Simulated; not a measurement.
# Simulated XPS, UPS and emission spectra of Zr3Cd2

Aim: the valence spectrum of Zr3Cd2 from He I to hard X-rays, and which orbitals make each feature.

Main program and level: unnamed code; DFT, r2SCAN, plane-wave PAW, default files, scalar-relativistic, in the first sound run; inputs show where later runs differ.

## (1) Set-up

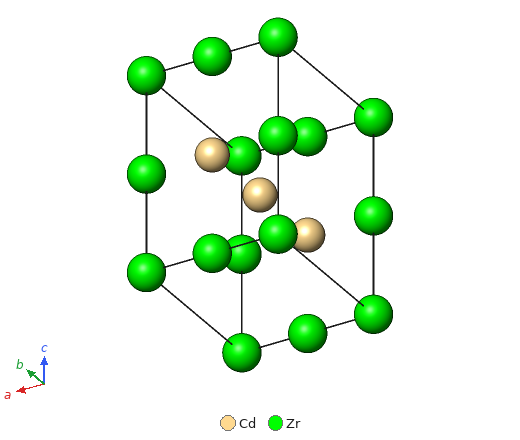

The cell as given, from a free direction (cadmium orange, zirconium green). Some periodic images of atoms are drawn too.

Coordinates:

```cif
data_structure
_symmetry_space_group_name_H-M 'Pmmm'
_symmetry_Int_Tables_number 47
_cell_length_a 5.3000
_cell_length_b 6.5200
_cell_length_c 7.8600
_cell_angle_alpha 90.000
_cell_angle_beta 90.000
_cell_angle_gamma 90.000
_cell_volume 271.61
loop_
_atom_site_label
_atom_site_type_symbol
_atom_site_symmetry_multiplicity
_atom_site_Wyckoff_symbol
_atom_site_fract_x
_atom_site_fract_y
_atom_site_fract_z
_atom_site_occupancy
Cd1 Cd 1 d 0.50000 0.00000 0.50000 1
Cd2 Cd 1 h 0.50000 0.50000 0.50000 1
Zr1 Zr 1 a 0.00000 0.00000 0.00000 1
Zr2 Zr 1 b 0.50000 0.00000 0.00000 1
Zr3 Zr 1 c 0.00000 0.00000 0.50000 1
```

## (2) The base run

First the ground state, then the DOS by atom and shell, which the cross sections turn into spectra. The DOS is taken on a denser mesh than the density.

input.yaml reads:

```yaml
crystal:
  lattice:
    - [5.3, 0.0, 0.0]
    - [0.0, 6.52, 0.0]
    - [0.0, 0.0, 7.86]
  atoms:
    - { symbol: Cd, position: [0.5, 0.0, 0.5] }
    - { symbol: Cd, position: [0.5, 0.5, 0.5] }
    - { symbol: Zr, position: [0.0, 0.0, 0.0] }
    - { symbol: Zr, position: [0.5, 0.0, 0.0] }
    - { symbol: Zr, position: [0.0, 0.0, 0.5] }
kpoints:
  mp_grid: { grid: [8, 6, 6] }
  band_path:
    path:
      - [0.0, 0.0, 0.0]
      - [0.5, 0.0, 0.0]
      - [0.5, 0.5, 0.0]
      - [0.0, 0.5, 0.0]
      - [0.0, 0.0, 0.0]
      - [0.0, 0.0, 0.5]
      - [0.5, 0.0, 0.5]
      - [0.5, 0.5, 0.5]
      - [0.0, 0.5, 0.5]
      - [0.0, 0.0, 0.5]
    npoints: 10
scf:
  occupations: { method: fermi_dirac, width: 0.05 }
  n_extra_bands: 14
hamiltonian:
  xc: r2scan
  pseudopotentials: { kind: paw }
output:
  forces: true
  stress: true
  dos:
    projected: true
    de: 0.05
    e_range: [-36, 12]
    nscf_kmesh: { grid: [12, 10, 8] }
  fatbands: true
```

Launch:

```console
dft run input.yaml --threads 2 --pin off --max-ram 4096MiB --backend cpu --events-out ev --progress --plain --runs-dir out
```

Numbers of over 12 decimals in the logs are rounded to 6 here.

Output:

```text
scf.n_extra_bands = 14 over 38 filled bands (N_el = 76.0): the run solves 52 bands
Engine: dft, aarch64-unknown-linux-gnu
Pseudopotentials: kind: paw
Pseudopotential: Cd, paw, valence charge 20, recommended cutoff 500 eV (meta_gga), Cd.paw
Pseudopotential: Zr, paw, valence charge 12, recommended cutoff 500 eV (meta_gga), Zr.paw
Functional definition: r2SCAN
  parameter k0 = 0.174
  parameter k1 = 0.065
  parameter a1 = 4.9479
  exchange = r2scan_x(k0 = k0, k1 = k1, a1 = a1)
  correlation = r2scan_c
Crystal: 5 atoms, lattice volume = 271.610 Å³
Basis set: ecut = 500 eV, 6909 PW (Γ), exchange–correlation on 160×192×240 points (64 copies of the dense FFT grid, shifted against one another)
Bands: 52, of which v1, the nominal top of the filled ones, is band 38 counted from 1 (37 counted from 0)
Symmetry: 8 space group operations
Space group: Pmmm (ITA 47), of the structure as read, at distance tolerance 6.5e-5 Å
k-points: 80 of 288
Non-local potential: Cd, projectors of the file, l = 0: 3, l = 1: 2, l = 2: 2, l = 3: 1
Non-local potential: Zr, projectors of the file, l = 0: 3, l = 1: 2, l = 2: 2, l = 3: 2
PAW form: soft (Blöchl's): semilocal exchange-correlation on the pseudo side does not see the compensation charge
PAW frozen core: Cd, regenerated for the run's functional (the file was generated under x = pbe(κ = 0.804, μ = 0.219515), c = pbe(β = 0.066725))
PAW frozen core: Zr, regenerated for the run's functional (the file was generated under x = pbe(κ = 0.804, μ = 0.219515), c = pbe(β = 0.066725))
PAW one-centre angular grid: Cd, 590 points (default); XC on 160 Gauss nodes
PAW one-centre angular grid: Zr, 590 points (default); XC on 160 Gauss nodes
Initial density: superposition of atomic densities (neutral atoms: chi_scale 0, normalization atom), corrected by the library's trained network
Initial wavefunctions: pseudopotential atomic-orbital guess
Functional: x = r2scan, c = r2scan; τ floored in thin density (d = 2e-4 eV/Å³)
SCF iter   1: F=—  HF=-29110.513534 eV  |F-HF|=—  |Δ(HF+E_count)|=         —  Δρ=1.13e-2  dr2=1.71e0  dr2_τ=5.30e-2  ethr=1.77e-3  ⟨swp⟩=6.4  Hψ=15285  notcnv=0  defer=18
preconditioner: auto → LDOS  [metal: Δε(μ)=0.002 eV  Ē_g=7.545 eV  σ=0.050 eV  W_gap=0.01  n_scr=42 (ndim 8)  ℏωp=13.5 eV  f_vac=0.244  D(μ)=9.65/eV (n_scr^D=74)  β→1.0]
SCF iter   2: F=—  HF=-29110.432447 eV  |F-HF|=—  |Δ(HF+E_count)|=   8.11e-2  Δρ=5.06e-3  dr2=8.73e-2  dr2_τ=2.92e-2  ethr=1.77e-3  ⟨swp⟩=2.2  Hψ=5944  notcnv=0  defer=162
SCF iter   3: F=—  HF=-29110.456731 eV  |F-HF|=—  |Δ(HF+E_count)|=   2.43e-2  Δρ=2.75e-3  dr2=5.92e-2  dr2_τ=1.80e-3  ethr=1.15e-4  ⟨swp⟩=2.1  Hψ=7205  notcnv=0  defer=162
SCF iter   4: F=—  HF=-29110.454288 eV  |F-HF|=—  |Δ(HF+E_count)|=   2.44e-3  Δρ=1.03e-3  dr2=6.39e-3  dr2_τ=1.00e-4  ethr=7.79e-5  ⟨swp⟩=2.0  Hψ=6364  notcnv=0  defer=162
SCF iter   5: F=—  HF=-29110.454117 eV  |F-HF|=—  |Δ(HF+E_count)|=   1.71e-4  Δρ=4.95e-4  dr2=1.07e-3  dr2_τ=3.43e-5  ethr=8.41e-6  ⟨swp⟩=2.0  Hψ=5462  notcnv=0  defer=162
SCF iter   6: F=—  HF=-29110.454053 eV  |F-HF|=—  |Δ(HF+E_count)|=   6.46e-5  Δρ=1.82e-4  dr2=1.68e-4  dr2_τ=3.13e-6  ethr=1.41e-6  ⟨swp⟩=2.1  Hψ=5356  notcnv=0  defer=162
SCF iter   7: F=—  HF=-29110.454105 eV  |F-HF|=—  |Δ(HF+E_count)|=   5.21e-5  Δρ=1.02e-4  dr2=3.43e-5  dr2_τ=1.56e-6  ethr=2.21e-7  ⟨swp⟩=2.0  Hψ=5133  notcnv=0  defer=162
SCF iter   8: F=—  HF=-29110.454161 eV  |F-HF|=—  |Δ(HF+E_count)|=   5.67e-5  Δρ=4.09e-5  dr2=6.87e-6  dr2_τ=1.54e-7  ethr=4.52e-8  ⟨swp⟩=2.0  Hψ=6792  notcnv=0  defer=162
SCF iter   9: F=—  HF=-29110.454163 eV  |F-HF|=—  |Δ(HF+E_count)|=   1.95e-6  Δρ=1.64e-5  dr2=1.87e-6  dr2_τ=3.17e-8  ethr=9.04e-9  ⟨swp⟩=2.0  Hψ=5471  notcnv=0  defer=162
SCF iter  10: F=—  HF=-29110.454164 eV  |F-HF|=—  |Δ(HF+E_count)|=   3.32e-7  Δρ=6.52e-6  dr2=2.97e-7  dr2_τ=1.09e-8  ethr=2.46e-9  ⟨swp⟩=2.0  Hψ=5470  notcnv=0  defer=162
SCF iter  11: F=-29110.454164 eV  HF=-29110.454164 eV  |F-HF|=4.23e-9  |Δ(HF+E_count)|=   3.89e-8  Δρ=3.22e-6  dr2=4.34e-8  dr2_τ=1.37e-9  ethr=1.32e-10  ⟨swp⟩=10.5  Hψ=14483  notcnv=0
SCF 1 converged in 11 iterations: F = -29110.454164 eV  dr2 = 4.34e-8
  greatest PAW one-centre occupation: 1.001 electrons in one spin orbital (limit 2), on the Cd atom at site 1 (counted from 0), in its partial waves of l = 1
NSCF: frozen V_eff on 91 k-points
NSCF: frozen V_eff on 210 k-points
SCF converged after 11 iterations
Free energy (F): -29110.454164 eV
Harris-Foulkes:  -29110.454164 eV  (|F-HF|=4.23e-9)
Internal energy: -29110.363780 eV  (E = F + TS)
E sigma→0 (E₀):  -29110.408972 eV
Entropy (-TS):   -0.090383 eV (-18.077 meV/atom)
Fermi energy:    3.952964 eV
--- Per-component energies (eV) ---
  E_band       = -1936.914458
  E_kinetic    = 1991.537963
  E_local      = -14358.909076  (includes V_loc(G=0)·N_el)
  E_nonlocal   = 311.105823
  E_hartree    = 6258.217575
  E_xc         = -789.337501
  E_vxc        = -1107.925891  (∫ρ·V_xc dr)
  E_paw        = -17123.584904  (= ΣΔE_a)
  E_vpaw       = -1363.007834  (= ΣTr[D̂ρ^β])
  E_aug_tail   = 0.000040  (compensation charges beyond the density's cutoff)
  E_vtau       = 73.852568  (kinetic-family band-sum trace: ∫τ·v_τ [+ j·A + Jᵃ·Aᵃ] dr)
  E_ewald      = -5397.769934
  E_core_change = -1.623766  (= ΣΔE_core)
  E_smearing   = -0.090383  (= −TS)
  E_closure    = 0.000000  (closes the sum)
  Σ components = -29110.454164   (vs F -29110.454164, Δ=0.00e0)
--- Forces (eV/Å), atoms counted from 1 ---
  atom   1  Cd    -0.00000000     0.00000000     0.00000000
  atom   2  Cd     0.00000000    -0.00000000     0.00000000
  atom   3  Zr    -0.00000000    -0.00000000     0.00000000
  atom   4  Zr    -0.00000000     0.00000000     0.00000000
  atom   5  Zr    -0.00000000     0.00000000     0.00000000
  max |Σ_I F_I| component: 1.16e-28 eV/Å
--- Stress (GPa, compression-positive) ---
        1.036960      -0.000000       0.000000
       -0.000000      -3.767414      -0.000000
        0.000000      -0.000000      -8.057697
  P = ⅓ Tr σ = -3.5961 GPa (-35.961 kbar)
--- Band table (eV; the first three rows and the last of 80) ---
  k-point 0: bands = [... 34 lower, 2.5357, 2.8983, 3.4667, 3.7780, 3.8290, 3.9338, 4.8441, 5.1039, ... 10 higher]
  k-point 1: bands = [... 34 lower, 2.5365, 2.7797, 3.5454, 3.6580, 3.8770, 4.1067, 4.8419, 5.1124, ... 10 higher]
  k-point 2: bands = [... 34 lower, 2.5653, 2.6263, 3.5480, 3.7062, 3.8860, 4.3598, 4.8376, 5.0524, ... 10 higher]
  k-point 79: bands = [... 34 lower, 3.5207, 3.5500, 3.7269, 3.8419, 4.2609, 4.4953, 4.6206, 4.7948, ... 10 higher]
```

Wall time 3.5 min (2 threads of Arm Neoverse V1, shared host); peak memory 2.1 GiB; 7 min of CPU time.

This step gave:

| Item | Value |
| --- | --- |
| free energy | -29110.4542 eV |
| energy at zero smearing | -29110.4090 eV |
| smearing term TS | 0.09038 eV |
| Fermi energy | 3.953 eV |
| symmetry operations | 8 |
| pressure | -3.596 GPa |
| zero of energy | Fermi level |
| share of occupied states in no projected shell | 0.0219 of the occupied states in the window |
| DOS at the Fermi level | 10.29 states/eV/cell |

Electronic bands along the path, in eV, zero at the Fermi level; # counts the bands kept:

```tsv
point	#15	#16	#17	#18	#19	#20	#21	#22
Γ	-1.40	-1.04	-0.47	-0.16	-0.11	-0.01	0.91	1.17
X	-0.73	-0.37	-0.13	-0.07	0.11	0.23	0.25	0.40
S	-0.68	-0.25	-0.02	0.07	0.29	0.52	0.61	0.85
Y	-1.40	-0.94	-0.29	-0.11	0.14	0.53	0.68	1.07
Γ	-1.40	-1.04	-0.47	-0.16	-0.11	-0.01	0.91	1.17
Z	-1.37	-1.35	-0.43	-0.12	-0.09	0.58	0.90	0.99
U	-0.66	-0.44	-0.28	-0.08	0.01	0.17	0.49	0.82
R	-0.42	-0.39	-0.21	-0.10	0.32	0.56	0.68	0.86
T	-1.39	-1.18	-0.11	-0.11	0.26	0.43	0.49	0.67
Z	-1.37	-1.35	-0.43	-0.12	-0.09	0.58	0.90	0.99
```

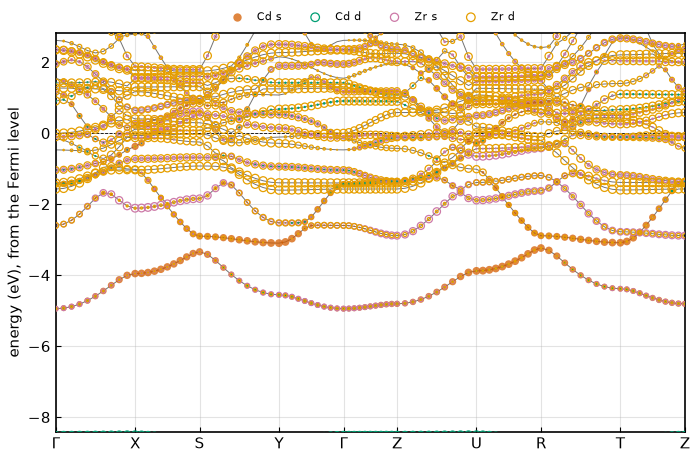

Electronic bands along the path; dots are coloured as in the legend, and their area grows with the weight.

The DOS has structure finer than the step of the table below, so its rows give means over 2.5 eV, whole bins alone (the curve runs from -30.9 to 2.02 eV). Peaks (eV: height): total -29.38: 24.7, -28.98: 29.3, -28.48: 22.8, -8.78: 63.5; Cd 4d -8.78: 63.4; Zr 4d -0.07: 8.73, 0.23: 8.95, 0.93: 8.70, 1.23: 8.39; Zr 5s -1.77: 1.46, -1.57: 1.47, -1.18: 1.20, -0.68: 1.06; Cd 5s -4.47: 1.23, -3.98: 1.28, -2.88: 1.46, 0.93: 0.720.

* holds the states left over by the projection beside any projected weight of its own, shared among the starred shells. The DOS by E, zero at the Fermi level; means over each step; 7 of 8 lines; values in states/eV/cell:

```tsv
E (eV)	total	Cd 4d	Zr 4d	Zr 5s	Cd 5s	Zr 5p*	Cd 5p*
-27.5	3.93	0	0.0282	0.0121	1.8e-4	0	0
-25.0	0	0	0	0	0	0	0
-22.5	0	0	0	0	0	0	0
-20.0	0	0	0	0	0	0	0
-17.5	0	0	0	0	0	0	0
-15.0	0	0	0	0	0	0	0
-12.5	0	0	0	0	0	0	0
-10.0	5.67	5.61	0.0439	0.00688	0.00624	0.00469	1.0e-3
-7.5	2.33	2.32	0.00163	6.8e-4	0.00207	4.1e-4	2.5e-4
-5.0	0.711	0.0132	0.0490	0.173	0.469	0.00514	0.00182
-2.5	2.37	0.00844	1.05	0.604	0.614	0.0593	0.0355
0.0	8.01	0.0282	6.13	0.744	0.256	0.516	0.332
```

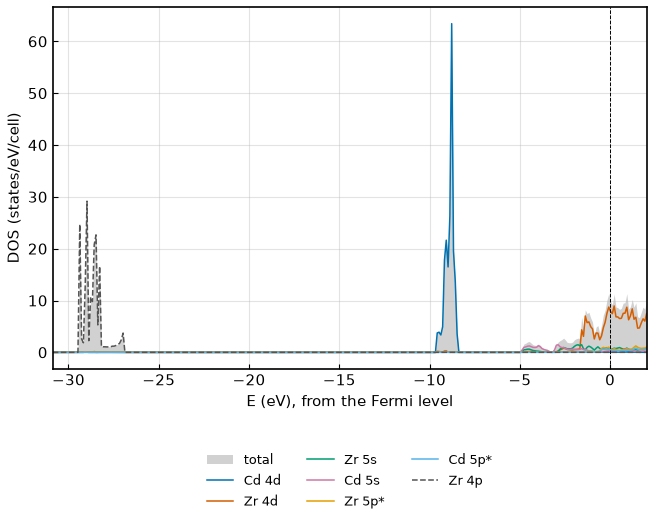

DOS against E.

This run's widths, added to any smearing of the DOS itself: Gaussian 0.1 eV, Lorentzian 0.2 eV plus 0.08 an eV of depth. Intensity against binding energy, zero at the Fermi level; values in % of the maximum within 13 eV:

```tsv
binding energy (eV)	21.2 eV	60 eV	1486.7 eV	9251.7 eV
0.0	67.1	1.75	7.85	10.9
2.5	12.1	1.06	3.33	17.5
5.0	1.82	1.79	2.44	8.20
7.5	4.65	12.0	12.1	12.7
10.0	7.56	19.3	19.5	20.0
12.5	-	1.91	2.11	2.77
15.0	-	0.689	0.964	1.86
17.5	-	0.379	0.786	2.11
20.0	-	0.278	0.949	3.12
22.5	-	0.289	1.60	5.86
25.0	-	0.527	4.16	15.9
27.5	-	2.19	20.0	77.5
30.0	-	2.00	18.3	70.9
```

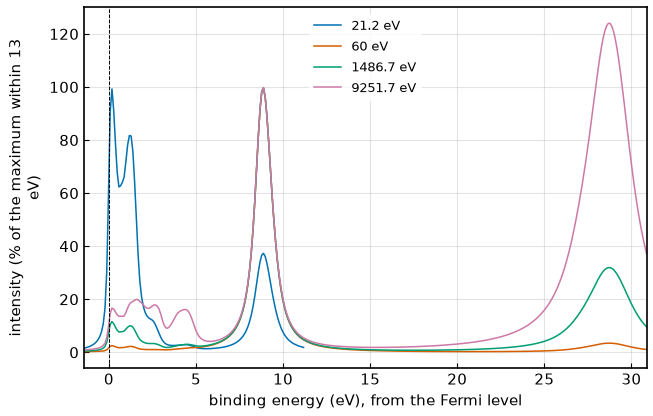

Intensity, plotted against binding energy.

Maxima picked by a test of local sharpness, so broad peaks and shoulders can be missing; peaks within 0.45 eV of a curve's cut are left out. Valence peaks, by row:

```tsv
photon energy (eV)	binding energy (eV)	height (% of the maximum within 13 eV)	main shell	its share (%)
21.2	8.85	37.38	Cd 4d	97.29
21.2	1.2	82.17	Zr 4d	99.43
21.2	0.15	100	Zr 4d	99.22
60	8.85	100	Cd 4d	99.96
1487	28.7	31.95	Zr 4p	99.61
1487	8.85	100	Cd 4d	99.72
1487	1.25	10.03	Zr 4d	81.41
1487	0.15	11.63	Zr 4d	85.36
9252	28.7	124.1	Zr 4p	99.81
9252	8.85	100	Cd 4d	99
9252	4.4	16.18	Cd 5s	71.74
9252	2.65	17.92	Cd 5s	64.33
9252	1.6	20.02	Zr 5s	40.75
9252	0.2	16.79	Zr 4d	35.79
```

The intensity, Zr L-beta2 has structure finer than the step of the table below, so its rows give means over 2.5 eV, whole bins alone (the curve runs from -30.9 to 1.43 eV). Peaks (eV: height): -0.78: 100.0.

Shapes are the site's partial DOS without matrix elements, which overweights lines from ligand s bands. The intensity, Zr L-beta2 by emission energy less the core level's binding energy, zero at the Fermi level; means over each step:

```tsv
emission energy less the core level's binding energy (eV)	intensity, Zr L-beta2 (% of the unpolarised maximum)
-27.5	0.604
-25.0	0.339
-22.5	0.280
-20.0	0.313
-17.5	0.399
-15.0	0.561
-12.5	0.913
-10.0	2.09
-7.5	2.97
-5.0	7.83
-2.5	43.6
0.0	69.9
```

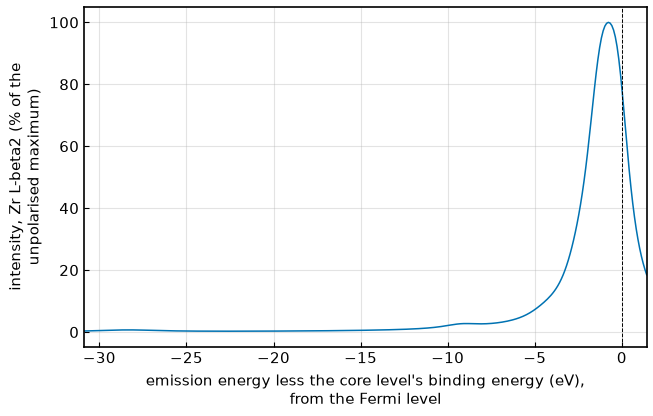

Intensity, Zr L-beta2 against emission energy less the core level's binding energy.

Table of broadened DOS, unweighted empty DOS by E, zero at the Fermi level; read off at these points:

```tsv
E (eV)	broadened DOS, unweighted empty DOS (states/eV/cell)
-0.925	8.0e-5
-0.625	0.0176
-0.425	0.232
-0.125	2.72
-0.025	4.39
0.175	7.54
0.375	8.79
0.675	9.18
0.875	9.45
0.975	9.44
1.175	9.15
1.475	8.27
```

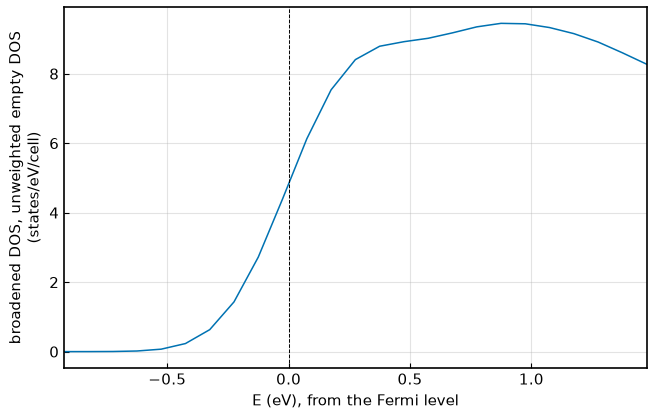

Broadened DOS, unweighted empty DOS against E.

The spectra weight each projected shell by its atomic cross section (Dirac–Hartree–Slater) and angular factor, for unpolarised light with the analyser at 60° from the beam. Broadening, on top of any smearing of the DOS itself: a Gaussian of 0.1 eV and a Lorentzian of 0.2 eV plus 0.08 times the binding energy (full widths), Fermi edge at 20 K. Curves are cut 10 eV under the photon energy, above any shell that the free atom's threshold puts out of reach, or at the lower edge of the window: 11.2 eV at 21.2 eV, 30.9 eV at 60 eV, 30.9 eV at 1486.7 eV and 30.9 eV at 9251.7 eV. A star in tables and legends marks shells that hold the states left over by the projection (2.2 % of the filled ones), a stand-in for orbitals that the files don't project on. Dipole terms alone, which is rough above 3 keV; no background, satellites or final-state effects.

Share of each shell in the spectrum's area (%), by photon energy:

```tsv
shell	21.2 eV	60 eV	1486.7 eV	9251.7 eV
Cd 5s	0.0	0.2	1.1	5.6
Cd 4d	26.8	90.3	51.6	21.7
Zr 5s	0.2	0.2	0.7	3.1
Zr 4p	0.0	7.7	41.3	68.0
Zr 4d	72.8	1.7	5.2	1.3
```

At this lattice the functional leaves a pressure of -3.6 GPa, which narrows the bands against the functional's own equilibrium. At the Fermi level the DOS is 10.29 states/eV a cell, and on the broadened curves Zr 4d holds 79 % of the total there.

(Part 1 of 3 ends here.)

[Logs are printed without paths, hosts, clocks, repeated set-up lines and the standing remarks that a program may print on its own settings, such as how far it seeks lower states.]

[Hosts, paths, dates, database ids (printed as entryN), source tags and the programs' standing remarks are cut or masked in the printed files.]

[Maps of the electrostatic potential energy from the program leave out the sawtooth potential of an applied field or a dipole correction, so their vacuum need not be flat; work functions include it.]

[Peak lists hold at most the 14 tallest peaks of each spectrum; further lines can be left out.]
